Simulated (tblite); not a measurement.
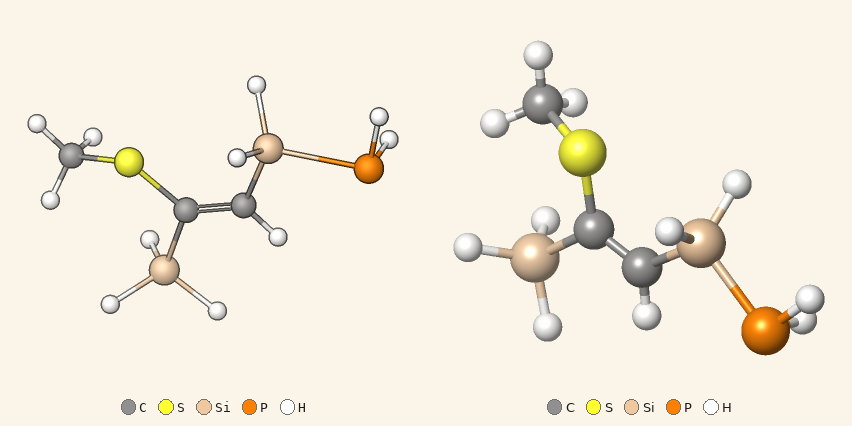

Two views of one molecule.

Computed geometry: GFN2-xTB optimisation. A GFN2-xTB frequency run at this geometry shows a minimum.

Question: Which formula does it have?

Answer: C3H11PSSi2, 18 atoms: 3 carbon, 11 hydrogen, 1 phosphorus, 1 sulfur and 2 silicon.

Question: Name functional groups in it.

Answer: Among them: alkene, thioether, Si–H bond.

Question: Does it have rings?

Answer: It has no ring.

Question: Give a SMILES string for it.

Answer: CS/C([SiH3])=C\[SiH2]P

Time and hardware: a run of the GFN2-xTB harmonic vibrations calculation behind this (18 atoms in its input) needed 0.91 s on one thread of Intel Xeon Platinum 8488C, with a peak memory of 0.18 GiB. The host was shared with other jobs.
